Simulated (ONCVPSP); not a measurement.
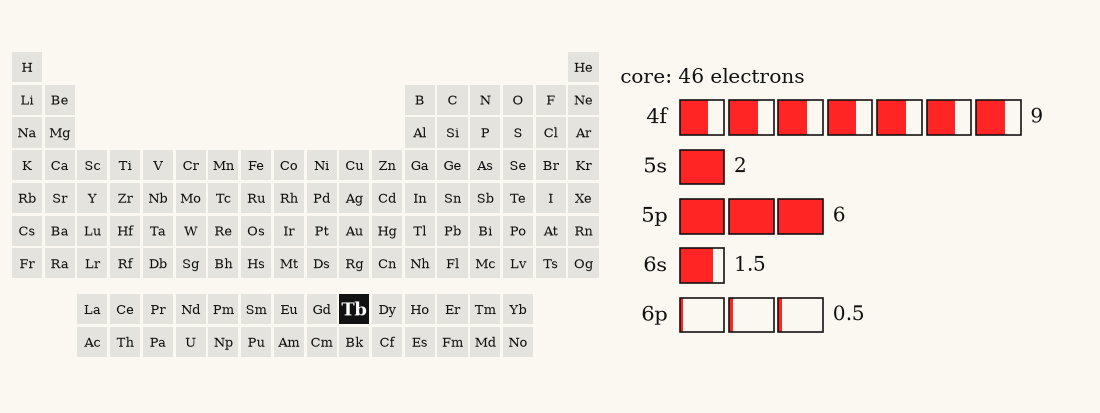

Fig. 1: Left, the place of terbium in the periodic table; right, the valence shells of the reference configuration: a box for each of the 2l + 1 orbitals, shaded by the share of the shell that is filled, with the electron count at the right.

Pseudopotential generation, with input and output: Tb

- system: terbium (Tb, Z = 65), core [Kr] 4d10, reference valence 4f9 5s2 5p6 6s1.5 6p0.5, valence charge 19.
- method: ONCV potential, revPBE, scalar-relativistic, made with ONCVPSP 4.0.1

**Input file**
```
# ATOM AND REFERENCE CONFIGURATION
# atsym  z   nc   nv     iexc    psfile
  Tb 65.00    9    5  -102130      upf
#
#   n    l    f
    1    0    2.00
    2    0    2.00
    2    1    6.00
    3    0    2.00
    3    1    6.00
    3    2   10.00
    4    0    2.00
    4    1    6.00
    4    2   10.00
    4    3    9.00
    5    0    2.00
    5    1    6.00
    6    0    1.50
    6    1    0.50
#
# PSEUDOPOTENTIAL AND OPTIMIZATION
# lmax
    3
#
#   l,   rc,      ep,       ncon, nbas, qcut
    0    1.90    0.00    3    8    6.90
    1    2.10    0.00    4    7    6.50
    2    2.30    0.18    4    7    3.70
    3    0.90    0.00    4    8   19.20
#
# LOCAL POTENTIAL
# lloc, lpopt,  rc(5),   dvloc0
    4    3    0.90    6.00
#
# VANDERBILT-KLEINMAN-BYLANDER PROJECTORs
# l, nproj, debl
    0    2    2.10
    1    2    2.10
    2    2    1.90
    3    2    2.70
#
# MODEL CORE CHARGE
# icmod, fcfact, rcfact
    1    0.65    0.00
#
# LOG DERIVATIVE ANALYSIS
# epsh1, epsh2, depsh
   -3.00    5.00    0.02
#
# OUTPUT GRID
# rlmax, drl
    6.00    0.01
#
# TEST CONFIGURATIONS
# ncnf
    4
# nvcnf
#   n    l    f
    5
    4    3    9.00
    5    0    2.00
    5    1    6.00
    6    0    2.00
    6    1    0.00
#
    5
    4    3    9.00
    5    0    2.00
    5    1    6.00
    6    0    1.00
    6    1    0.00
#
    5
    4    3    9.00
    5    0    2.00
    5    1    6.00
    6    0    0.00
    6    1    0.00
#
    5
    4    3   10.00
    5    0    2.00
    5    1    6.00
    6    0    0.00
    6    1    0.00
#
```

Hardware: 1 CPU thread, shared host.

Run as:
```bash
oncvpsp.x < Tb.dat > Tb.out
```

**Log (extracts)**
```
ONCVPSP  (Optimized Norm-Conservinng Vanderbilt PSeudopotential)
scalar-relativistic version 4.0.1

ONCVPSP  (Optimized Norm-Conservinng Vanderbilt PSeudopotential)
scalar-relativistic version 4.0.1 03/01/2019

While it is not required under the terms of the GNU GPL, it is
suggested that you cite D. R. Hamann, Phys. Rev. B 88, 085117 (2013)
in any publication utilizing these pseudopotentials.

LXC   Exchange
LXC     Revised PBE from Zhang & Yang (GGA)
LXC   Correlation
LXC     Perdew, Burke & Ernzerhof (GGA)
LXC     [1] J. P. Perdew, K. Burke, and M. Ernzerhof,  Phys. Rev. Lett. 77, 3865 (1996)

sratom123: lschfb convergence ERROR n,l,iter=   4   3   4
```

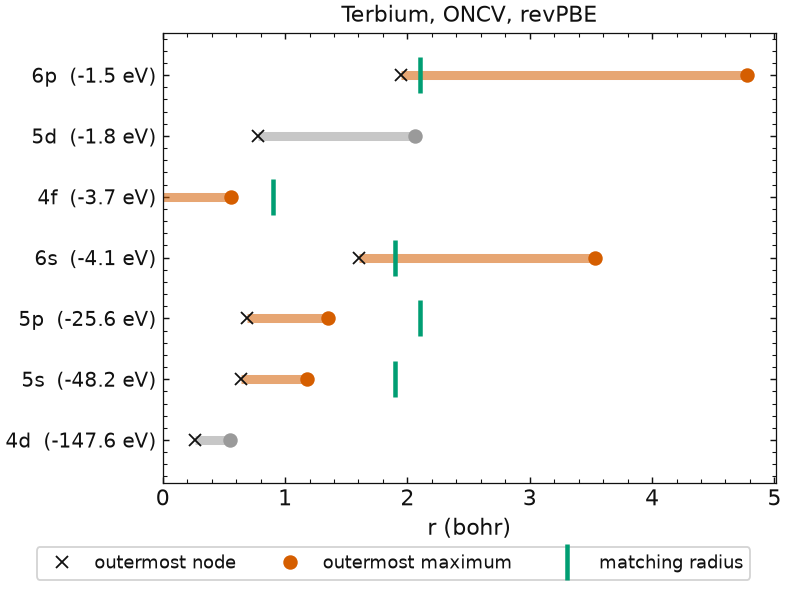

Fig. 2: Outer shells of the all-electron reference atom: each bar runs from the outermost node (or the nucleus) to the outermost maximum of u(r); the tick is the radius chosen for the pseudo-wave. Shells without a tick have no pseudo-wave of their own. Levels, nodes and maxima are from ld1.x, scalar-relativistic.

- Radii against the shells: 5s: 1.90 bohr, outside the maximum; 5p: 2.10 bohr, outside the maximum; 6s: 1.90 bohr, between node and maximum; 4f: 0.90 bohr, outside the maximum; 6p: 2.10 bohr, between node and maximum.

**Outcome**

| quantity | value |
| --- | --- |
| outcome | refused by the program |

**Diagnosis**

The generator stopped with the message “sratom123: lschfb convergence ERROR n,l,iter= 4 3 4”. In words: the all-electron bound-state solver failed for one shell.

The ONCVPSP run behind this lasted 0.06 s of wall time on one thread (processor not recorded).
